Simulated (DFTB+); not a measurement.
**C₃H₉PSi: energy and gradient calculation**

The run: energy and gradient calculation of C₃H₉PSi. Method and program: GFN1-xTB, R-SCC, dispersion built in (DFTB+ 25.1).

The geometry comes from this level: GFN2-xTB.

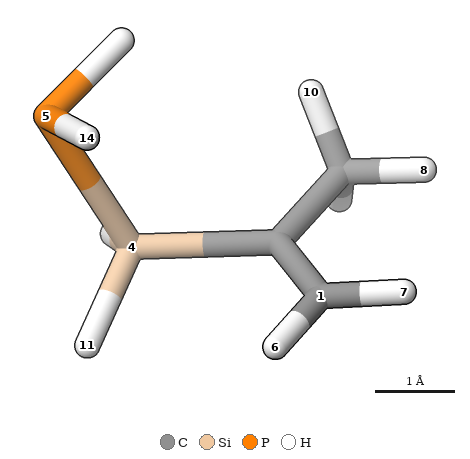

*The structure (stick view, seen at a tilt; atoms are numbered from 1 in the order of the input).*

Bond lengths as drawn: C–C 1.33 to 1.50 Å, C–H 1.08 to 1.09 Å, C–Si 1.90 Å, H–P 1.38 Å, H–Si 1.47 Å and P–Si 2.25 Å.

**Input file (dftb_in.hsd)**
```
Geometry = xyzFormat {
  <<< "mol.xyz"
}

Hamiltonian = xTB {
  Method = "GFN1-xTB"
  Filling = MethfesselPaxton {
    Temperature [K] = 1000
    Order = 2
  }
}

Analysis = {
  PrintForces = Yes
}

Options = {
  WriteResultsTag = Yes
}

ParserOptions = {
  ParserVersion = 14
}
```

**File mol.xyz**
```
14

C     -1.257090    -1.119770     0.706420
C     -0.100880    -0.638380     0.269060
C      1.132320    -0.669590     1.120950
Si     0.061580     0.177740    -1.435900
P     -0.206550     2.406530    -1.324010
H     -2.147730    -1.101500     0.100350
H     -1.364500    -1.555530     1.688970
H      0.923710    -1.084690     2.105130
H      1.900880    -1.274420     0.641260
H      1.535720     0.335520     1.243360
H     -0.966120    -0.335660    -2.345620
H      1.406960    -0.058560    -1.972430
H      0.497470     2.569700    -0.143900
H     -1.415760     2.348610    -0.653630
```

Launched with:
```bash
dftb+ > output.log
```

**The program's output**
```
|  DFTB+ development version (commit: a23bfb2)

Reading input file 'dftb_in.hsd'
Parser version: 14

--------------------------------------------------------------------------------

Processed input in HSD format written to 'dftb_pin.hsd'

Starting initialization...
--------------------------------------------------------------------------------
OpenMP threads:              1
Chosen random seed:          199285361
Current stacksize:           unlimited
Mode:                        Static calculation
Self consistent charges:     Yes
SCC-tolerance:                 0.100000E-04
Max. scc iterations:                    100
Shell resolved Hubbard:      Yes
Spin polarisation:           No
Nr. of up electrons:            15.000000
Nr. of down electrons:          15.000000
Periodic boundaries:         No
Electronic solver:           Relatively robust
Mixer:                       Broyden mixer
Mixing parameter:                  0.200000
Nr. of chrg. vec. in memory:            100
Max. SCC-cycles:                        100
tblite library version:      0.3.0
-> parametrization:          GFN1-xTB
-> repulsion:                Yes
-> dispersion:               Yes
-> halogen bonding:          Yes
-> electrostatics:           Yes
   -> isotropic:             Yes
   -> anisotropic:           No
   -> third-order:           Yes
Electronic temperature:              0.316682E-02 H      0.861734E-01 eV
Initial charges:             Set automatically (system chrg:   0.000E+00)
Included shells:             C:  s, p
                            Si:  s, p, d
                             P:  s, p, d
                             H:  s, s2
Extra options:
                             Mulliken analysis
                             Force calculation
Force type                   original

--------------------------------------------------------------------------------

***  Geometry step: 0

 iSCC Total electronic   Diff electronic      SCC error
    1   -0.15856962E+02    0.00000000E+00    0.10736044E+01
    2   -0.15860133E+02   -0.15856962E+02    0.85812090E+00
    3   -0.15858295E+02   -0.31716185E-02    0.99381894E-01
    4   -0.15861208E+02    0.18383029E-02    0.40694765E-01
    5   -0.15861791E+02   -0.29132899E-02    0.15708649E-01
    6   -0.15861848E+02   -0.58241488E-03    0.41635797E-02
    7   -0.15861855E+02   -0.56696840E-04    0.21317178E-02
    8   -0.15861856E+02   -0.79356082E-05    0.12656776E-02
    9   -0.15861856E+02   -0.50757272E-06    0.58622894E-03
   10   -0.15861856E+02    0.17756019E-08    0.75729356E-04
   11   -0.15861856E+02   -0.57389109E-07    0.30482955E-04
   12   -0.15861856E+02   -0.66032690E-09    0.78591657E-05

Total Energy:                      -15.6603985767 H         -426.1411 eV
Extrapolated to 0K:                -15.6603985767 H         -426.1411 eV
Total Mermin free energy:          -15.6603985767 H         -426.1411 eV
Force related energy:              -15.6603985767 H         -426.1411 eV

--------------------------------------------------------------------------------
--------------------------------------------------------------------------------
SCC                                    +       0.02 ( 61.6%)       0.02 ( 66.7%)
--------------------------------------------------------------------------------
Missing                                +       0.01 ( 38.4%)       0.01 ( 33.3%)
Total                                  =       0.03 (100.0%)       0.03 (100.0%)
--------------------------------------------------------------------------------
```

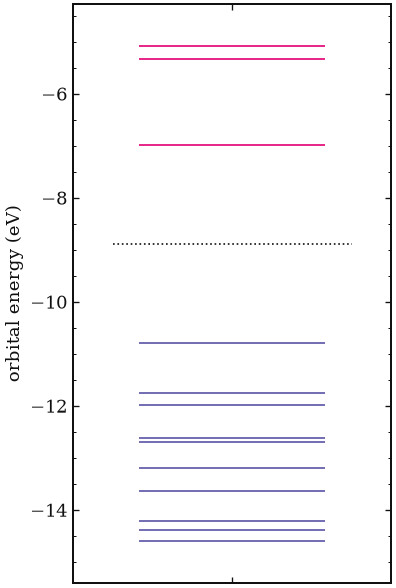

*Orbital energies near the frontier; the dotted line parts filled from empty levels, and levels within 0.02 eV of each other stand side by side.*

Highest filled −10.79 eV, lowest empty −6.99 eV, 3.80 eV apart.

**Summary**

- outcome: converged
- Mermin free energy: −15.660399 hartree
- basis functions: 48
- largest force: 1.040 eV/Å
- HOMO: −10.79 eV
- LUMO: −6.99 eV
- dipole moment: 1.59 D
- hardware: 1 thread of AMD EPYC (Zen 3), 24 GiB of memory available, shared host
- peak memory: 0.071 GiB

**Remarks**

Settings noted for this run: electronic_temperature.

Run time: the DFTB+ run behind this (14 atoms in its input) took 0.08 s of wall time on one thread of AMD EPYC 7B13 (Zen 3). The machine was shared with other jobs, which can slow a run.
